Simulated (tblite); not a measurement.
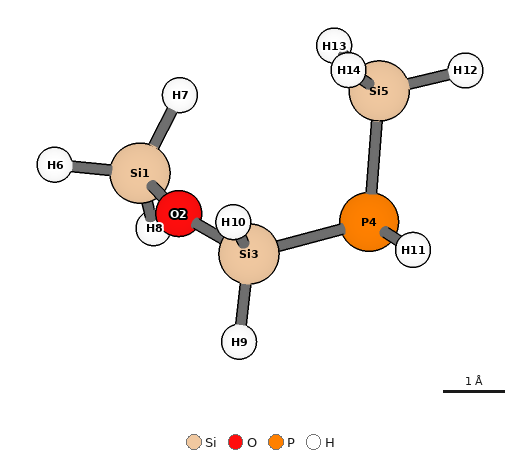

*The input geometry (ball-and-stick view, seen at a tilt; atoms are numbered from 1 in the order of the input).*

# Molecular dynamics of Si$_{3}$PH$_{9}$O (part 1 of 2)

Si$_{3}$PH$_{9}$O, SMILES [SiH3]O[SiH2]P[SiH3], computed with GFN2-xTB Langevin dynamics, gas phase (tblite 0.8.0).

### Input file
```
{"job": {"dt": 1.5, "steps": 8000, "equilibration": 400, "friction": 0.02, "h_mass": 3.0, "temperature": 500, "xc": "GFN2-xTB", "basis": "xTB", "kind": "md"}, "charge": 0, "multiplicity": 1}
Si    -2.350473     0.665181     0.670967
O     -1.525210    -0.437721    -0.186371
Si    -0.375012    -0.969355    -1.188589
P      1.269326     0.536956    -1.257985
Si     2.214371     0.278277     0.744107
H     -3.461346    -0.106519     1.218473
H     -1.457565     1.180714     1.708112
H     -2.785793     1.722022    -0.238258
H     -0.965443    -1.068602    -2.522121
H     -0.009258    -2.276411    -0.640284
H      2.145450    -0.285030    -1.939196
H      3.569215     0.824343     0.642808
H      1.426437     1.049669     1.704725
H      2.302589    -1.115415     1.194946
```

The first line tells a small driver script what to run in tblite; the rest is the geometry in Å.

Run on 1 CPU thread, shared host.

Launch command:
```bash
OMP_NUM_THREADS=1 python <driver script> task.json out
```

### Output
```
t/fs     T/K   E - E0/eV
     0.0    397.4    -0.0000
   525.0    521.5     1.0835
  1050.0    553.7     0.6566
  1575.0    535.5     0.6375
  2100.0    475.0     0.6233
  2625.0    562.0     0.5791
  3150.0    550.3     0.7944
  3675.0    429.7     1.2439
  4200.0    598.0     0.4804
  4725.0    487.3     0.8413
  5250.0    430.4     0.7079
  5775.0    436.4     0.6912
  6300.0    465.4     0.6422
  6825.0    495.0     0.8497
  7350.0    422.5     1.0983
  7875.0    502.3     0.8348
  8400.0    510.4     0.9652
  8925.0    520.1     0.8000
  9450.0    454.2     0.5341
  9975.0    683.5     0.8255
 10500.0    762.8     0.8381
 11025.0    630.0     0.7915
 11550.0    385.0     0.5440
 12075.0    427.6     0.6250
 12600.0    472.7     0.8305
```

### Trajectory as extended XYZ (Å, eV, eV/Å), 25 frames, from step=0 to step=8400
```
14
Properties=species:S:1:pos:R:3:forces:R:3 step=0 time_fs=0.0 energy=-448.48315 temperature=397.4
Si   -2.3505    0.6652    0.6710    0.0000  -0.0020  -0.0030
O    -1.5252   -0.4377   -0.1864    0.0000   0.0010   0.0010
Si   -0.3750   -0.9694   -1.1886    0.0000   0.0020   0.0000
P     1.2693    0.5370   -1.2580   -0.0020   0.0010   0.0010
Si    2.2144    0.2783    0.7441    0.0020   0.0000  -0.0010
H    -3.4613   -0.1065    1.2185    0.0000   0.0000   0.0000
H    -1.4576    1.1807    1.7081    0.0010   0.0010   0.0020
H    -2.7858    1.7220   -0.2383    0.0010   0.0000   0.0010
H    -0.9654   -1.0686   -2.5221    0.0000  -0.0010  -0.0020
H    -0.0093   -2.2764   -0.6403    0.0000   0.0000   0.0000
H     2.1455   -0.2850   -1.9392    0.0000   0.0000   0.0000
H     3.5692    0.8243    0.6428   -0.0010  -0.0010   0.0000
H     1.4264    1.0497    1.7047   -0.0020   0.0000  -0.0010
H     2.3026   -1.1154    1.1949    0.0010   0.0000   0.0020
14
Properties=species:S:1:pos:R:3:forces:R:3 step=350 time_fs=525.0 energy=-447.39966 temperature=521.5
Si   -2.6655    0.7275   -0.0512   -0.2690   0.4040  -0.8220
O    -2.2361   -0.4313   -1.2398   -3.3060   3.6570   0.9630
Si   -0.9002   -1.1667   -1.2538    3.2930  -2.9210  -0.1450
P     0.9145    0.0880   -1.7194    0.3100  -1.0610  -0.8540
Si    1.8583    0.0080    0.2570   -0.0170   0.5750   0.6780
H    -1.7026    1.5275    0.8480   -0.3390  -0.4710  -1.0650
H    -3.6443    1.5870   -0.8210    0.7710  -0.5340   0.4050
H    -3.2100   -0.1927    0.8874   -0.5210  -0.4620   0.5440
H    -1.2207   -2.4172   -2.0252    0.3440   0.6870   0.1050
H    -0.6777   -1.5714    0.1336    0.1100  -0.3570   0.1820
H     1.6551   -1.0812   -2.1132   -0.5070   0.8230  -0.0240
H     2.6430   -1.1129    0.6672    0.5310  -0.7090  -0.1680
H     2.6170    1.1881    0.6288    0.2280   0.3080  -0.2820
H     0.8239   -0.0118    1.2554   -0.6280   0.0620   0.4840
14
Properties=species:S:1:pos:R:3:forces:R:3 step=700 time_fs=1050.0 energy=-447.82651 temperature=553.7
Si   -2.7810    1.7238   -0.4587    1.3320   1.4960   0.4450
O    -2.1980    0.3580   -1.0941   -0.7380   0.6390   0.3040
Si   -1.3464   -0.8182   -1.7482    1.2620   1.0640  -2.2060
P     0.7746    0.0285   -1.7517   -1.2210   1.3160   0.5810
Si    1.7265   -0.0308    0.2721   -2.3480   1.1620   0.6200
H    -2.2723    2.9586   -1.2043   -0.3530  -0.8260   0.1600
H    -4.2299    1.6961   -0.5386   -0.0350  -0.2360   0.1190
H    -2.0414    1.9396    0.8811   -0.7660  -0.4500  -0.7660
H    -1.6490   -0.9564   -3.2862    0.1880   0.1590   1.2430
H    -1.8523   -1.9271   -1.0689   -0.2660  -1.3650   0.7960
H     1.3147   -1.0673   -2.2059    0.8950  -1.6950  -0.7090
H     3.0246   -0.5366    0.1606    1.3340  -0.5080  -0.0450
H     1.6114    1.3739    0.8442    0.2730  -0.7230  -0.4240
H     0.8071   -0.7956    1.1620    0.4420  -0.0330  -0.1180
14
Properties=species:S:1:pos:R:3:forces:R:3 step=1050 time_fs=1575.0 energy=-447.84565 temperature=535.5
Si   -2.3995    2.5655   -0.6451    0.1580   1.6420  -0.1410
O    -1.9626    1.1838   -1.3896   -0.1150   0.5440   0.3490
Si   -1.2262   -0.2206   -1.6378    0.8890  -1.2600  -0.3160
P     0.9814    0.1669   -2.3799   -0.7920   0.4590   0.2540
Si    1.9999    1.1445   -0.6596    0.9320   0.2000   0.7810
H    -2.8722    3.5184   -1.7228   -0.0490  -0.8650   0.3660
H    -3.3156    2.3508    0.4874    0.0580  -0.3220  -0.3940
H    -1.3400    3.4729   -0.0599   -0.0580  -0.8380  -0.1880
H    -1.9367   -0.9319   -2.7586    0.2870   0.4920   0.4450
H    -1.3541   -1.0876   -0.4074    0.1280   0.5200  -0.4540
H     1.6056   -1.0401   -2.2396   -0.1900  -0.5120   0.1580
H     3.5190    1.0385   -0.4274   -0.8380  -0.0430  -0.7100
H     1.6752    2.5546   -0.8717    0.0080   0.0310   0.0590
H     1.6729    0.7553    0.7310   -0.4190  -0.0510  -0.2110
14
Properties=species:S:1:pos:R:3:forces:R:3 step=1400 time_fs=2100.0 energy=-447.85980 temperature=475.0
Si   -2.1944    2.1352   -0.7349    0.0230   1.5620   0.2490
O    -2.2615    0.7200   -1.4850   -0.2770  -0.2160   0.5170
Si   -1.5452   -0.7351   -1.5811    0.6900   0.2510  -1.1500
P     0.6017   -0.2928   -2.3182   -0.2960  -0.8020   0.9670
Si    1.4307    0.5341   -0.3858    1.3940  -0.2270   0.6300
H    -3.2417    3.0627   -1.2565    0.2790  -0.6540  -0.0060
H    -2.2643    2.2683    0.7432   -0.0970  -0.5450  -0.3000
H    -0.8519    2.6036   -1.0780    0.0990   0.1380  -0.0430
H    -2.2269   -1.2068   -2.7570   -0.1880  -0.2770  -0.5880
H    -2.0303   -1.6106   -0.5472    0.1960  -0.0690   0.7090
H     1.1238   -1.6226   -2.1352   -0.3620   0.7550  -0.0660
H     2.7143   -0.2152    0.1511   -0.9930   0.4600  -0.6600
H     1.9467    1.9368   -0.5892   -0.4650  -0.6220   0.0590
H     0.5516    0.3470    0.7972   -0.0030   0.2460  -0.3180
14
Properties=species:S:1:pos:R:3:forces:R:3 step=1750 time_fs=2625.0 energy=-447.90407 temperature=562.0
Si   -1.8011    2.7760   -1.8682    0.1590  -1.7210  -0.1590
O    -2.1071    1.1133   -1.7344    0.8640   0.6990   0.8160
Si   -1.3444   -0.0844   -0.8299   -1.3190   1.0140  -1.0400
P     0.5380   -0.4951   -1.9591   -0.2490   0.1050   0.4850
Si    1.8455    0.8628   -0.7213    0.4980   0.6660  -1.6770
H    -2.3251    3.0367   -3.2059   -0.0170   0.0630   0.1580
H    -2.4461    3.4603   -0.7503   -0.0140  -0.0470  -0.0520
H    -0.3165    2.9037   -1.7935   -0.4460   0.1480  -0.0590
H    -2.4089   -1.1182   -0.6875    0.5410   0.3060  -0.1790
H    -1.0826    0.5448    0.4624   -0.0040  -0.1220   0.2380
H     0.7756   -1.4838   -1.0271    0.1580  -0.4250  -0.1910
H     2.6419   -0.1422   -0.1256    0.6470  -0.5450   0.9110
H     2.8482    1.6379   -1.5562   -0.5910  -0.3460   0.2170
H     1.1650    1.8649    0.0479   -0.2290   0.2040   0.5340
14
Properties=species:S:1:pos:R:3:forces:R:3 step=2100 time_fs=3150.0 energy=-447.68875 temperature=550.3
Si   -2.5978    2.6270   -1.5390   -0.6840   1.1010  -2.1310
O    -1.9057    1.6606   -0.4869   -0.3940  -0.0410   1.1040
Si   -1.3316    0.3833    0.3163    1.9880   1.0990  -0.7970
P     0.1766   -0.2222   -1.2501   -0.2680  -0.3530   0.2570
Si    1.5798    1.4847   -1.1255    0.4190   0.0370   2.7200
H    -2.2326    1.9268   -2.8429   -0.1890   0.5500   0.6430
H    -4.1141    2.8346   -1.6199    0.8880  -0.4120   0.4730
H    -2.0363    4.0233   -1.3872   -0.1160  -0.8490   0.0840
H    -2.3273   -0.5701    0.5330   -0.9950  -0.8860   0.3640
H    -0.4531    0.9402    1.3619   -0.5740  -0.1030   0.1840
H     0.9334   -0.8740   -0.3210    0.0830  -0.5310   0.0720
H     2.7227    1.0406   -0.1331   -0.7350   0.3110  -1.0190
H     1.8692    1.7288   -2.4597    0.6610   0.4020  -1.7000
H     1.1671    2.7508   -0.4524   -0.0840  -0.3240  -0.2550
14
Properties=species:S:1:pos:R:3:forces:R:3 step=2450 time_fs=3675.0 energy=-447.23921 temperature=429.7
Si   -2.8870    2.5783   -1.7353    4.6000   1.2930   2.4330
O    -2.2445    2.1173   -0.2220   -0.6060  -1.1010  -1.2370
Si   -1.3494    0.9210    0.4673   -0.4010   2.3040   1.8120
P     0.2307    0.1755   -0.8044   -0.5210  -1.1930  -1.0780
Si    1.4097    1.9939   -1.1084    0.7500  -0.3360   1.6990
H    -2.3844    1.7318   -2.7559    0.1680  -0.6570  -0.6630
H    -4.2401    2.7687   -1.7318   -2.3220   0.2790   0.2110
H    -1.8734    3.8038   -1.5946   -1.3290  -0.6270  -0.7690
H    -2.2645   -0.0125    1.1121    0.0730  -0.1680  -0.1850
H    -0.6790    1.8775    1.5826   -0.6090  -0.9830  -0.8030
H     0.8579   -0.6651    0.0716    0.1820   0.2670   0.2460
H     2.5794    1.3100   -1.7280   -0.0580   0.6670   0.2120
H     0.5490    2.7145   -1.9765   -0.2950   0.5940  -0.6500
H     1.4605    2.6796    0.2960    0.3680  -0.3400  -1.2280
14
Properties=species:S:1:pos:R:3:forces:R:3 step=2800 time_fs=4200.0 energy=-448.00277 temperature=598.0
Si   -2.7364    2.3867   -1.2339    1.7970   0.0460   1.2900
O    -2.5087    1.1635   -0.1226   -0.8580   2.1020  -1.3990
Si   -1.5990   -0.0268    0.3667   -0.9830  -1.2740   0.3050
P     0.1728   -0.4385   -0.7988    0.5290  -1.0440  -0.4150
Si    1.4625    1.3068   -0.4379    0.5900  -0.1330  -0.6310
H    -2.0267    2.1401   -2.4825    0.4970  -0.0940   0.0390
H    -4.0431    2.4393   -1.7215   -1.6670  -0.0360   0.0070
H    -2.2301    3.5900   -0.4727   -0.3160  -0.6090  -0.4620
H    -2.6084   -1.1017    0.3784    0.2810  -0.1740  -0.1850
H    -1.2368    0.1350    1.7270    0.2570   0.4490   1.0910
H     0.5626   -1.2632    0.2604    0.2670   0.1770  -0.4240
H     2.8934    0.8788   -0.5530   -0.5430   0.1670  -0.0340
H     1.0175    2.2187   -1.5059    0.1970   0.0160   0.1470
H     1.2702    1.8761    0.8594   -0.0470   0.4080   0.6700
14
Properties=species:S:1:pos:R:3:forces:R:3 step=3150 time_fs=4725.0 energy=-447.64183 temperature=487.3
Si   -2.4964    2.6207   -1.7888   -1.6400   0.2700   0.5770
O    -2.3426    1.9924   -0.2869   -0.3720   1.2790  -0.5220
Si   -1.4959    1.0483    0.6571    0.2730  -0.4300   1.1260
P     0.3767    0.2996   -0.3058   -0.3260   0.7260   0.0280
Si    1.7876    2.0255   -0.0263    0.6440  -0.6420   0.9210
H    -2.8620    1.3409   -2.4490    0.0300   0.7360  -0.2570
H    -3.5345    3.8183   -1.6148    0.7490  -1.3320  -0.1700
H    -1.2943    3.3142   -2.1085    0.7610   0.1410  -0.3630
H    -2.3421   -0.1476    0.6068    0.0320  -0.0820   0.4120
H    -1.3094    1.7089    2.0586   -0.1990  -0.4470  -1.1810
H     0.4422   -0.3165    0.8877    0.7900  -0.6620   0.5920
H     3.0862    1.4322   -0.5460   -0.5200   0.4170   0.6070
H     1.3204    2.8462   -1.0791   -0.3110   0.8840  -0.7620
H     1.8039    2.8713    1.2869    0.0890  -0.8580  -1.0070
14
Properties=species:S:1:pos:R:3:forces:R:3 step=3500 time_fs=5250.0 energy=-447.77527 temperature=430.4
Si   -2.4710    3.1877   -1.9522   -2.3930   2.2290   0.3750
O    -2.1314    2.1587   -0.8235    0.1400  -1.2440   0.8450
Si   -1.4033    1.1114    0.1210    1.1930  -0.7170   0.7570
P     0.5041    0.4649   -0.9622    0.4170   0.3660   0.9890
Si    2.0413    1.8552    0.0031    0.4830   0.2150  -2.0530
H    -1.7938    3.0952   -3.1765    0.4470  -0.5010  -1.1650
H    -4.0427    3.1796   -1.8386    1.3630  -0.0640  -0.4540
H    -2.0058    4.4378   -1.3289   -0.0690   0.1170  -0.1080
H    -2.1213   -0.1472    0.2862   -0.2840   0.0540  -0.0830
H    -1.2928    1.8060    1.4418    0.0400  -0.2140  -0.4650
H     0.8857   -0.5095   -0.0226   -0.3770   0.0870  -0.3040
H     3.4357    1.2611   -0.2561   -1.0200   0.2700   0.5520
H     2.0812    3.1364   -0.7898    0.0100  -0.5090   0.0760
H     1.4882    2.3817    1.2071    0.0510  -0.0890   1.0380
14
Properties=species:S:1:pos:R:3:forces:R:3 step=3850 time_fs=5775.0 energy=-447.79197 temperature=436.4
Si   -2.5277    3.1717   -2.6362    1.2580  -0.3450  -1.2830
O    -1.9823    1.8193   -1.8987   -0.3550   0.5290  -0.4050
Si   -1.5624    0.9927   -0.6134    1.6500  -1.7000  -0.0770
P     0.5904    0.0691   -0.8214   -1.0570   0.8300  -1.7540
Si    2.1182    1.3765    0.0579    1.0380  -0.6610  -0.1440
H    -3.9542    3.2261   -2.5102   -0.5100  -0.0270   0.0550
H    -1.8677    4.2972   -1.9568   -0.1020  -0.0920  -0.1780
H    -2.0217    2.8752   -4.0912   -0.5140   0.4250   1.2730
H    -2.2454   -0.3032   -0.5790   -0.3270   0.2660  -0.0670
H    -1.6074    1.7152    0.6124   -0.2190   0.5680   0.6000
H     0.2991   -0.5619    0.3052   -0.0080  -0.7160   1.2050
H     2.6231    0.5003    1.0903    0.3070  -0.2950   0.3980
H     3.3498    1.8213   -0.6382   -0.5570  -0.1280  -0.2270
H     1.5598    2.4491    0.7656   -0.6040   1.3470   0.6030
14
Properties=species:S:1:pos:R:3:forces:R:3 step=4200 time_fs=6300.0 energy=-447.84095 temperature=465.4
Si   -2.8341    2.9237   -2.2887   -0.0270   0.5580   1.2310
O    -2.0999    2.0359   -1.1010   -0.6850   0.8400  -0.7420
Si   -1.5401    0.7945   -0.2483   -0.4760   0.4780   1.1890
P     0.1410    0.1978   -1.5675   -0.0390  -0.2690   0.0540
Si    1.7979    1.1584   -0.4804    1.5390   0.8060   0.6850
H    -4.3057    2.9931   -2.0855    0.3370  -0.4270  -0.1020
H    -2.4608    4.3301   -1.9036    0.1840  -0.6390  -0.3710
H    -2.4212    2.3410   -3.5545    0.0210   0.0730  -0.0320
H    -2.7207   -0.0731   -0.0300    0.4150  -0.1240  -0.2190
H    -1.2386    1.3493    1.1722   -0.0240  -0.3630  -1.0670
H     0.4342   -0.9465   -0.8408   -0.0800  -0.2350  -0.1240
H     1.7088    1.1663    0.9728   -0.3870  -0.4080   0.4380
H     2.9907    0.2984   -0.7117   -0.2950   0.1820  -0.1780
H     2.3187    2.5775   -0.4805   -0.4850  -0.4710  -0.7620
```

The tblite run behind this (14 atoms in its input) took 98 s of wall time on one thread of Arm Neoverse N1, with a peak memory of 0.42 GiB. The machine was shared, so the time is rough.
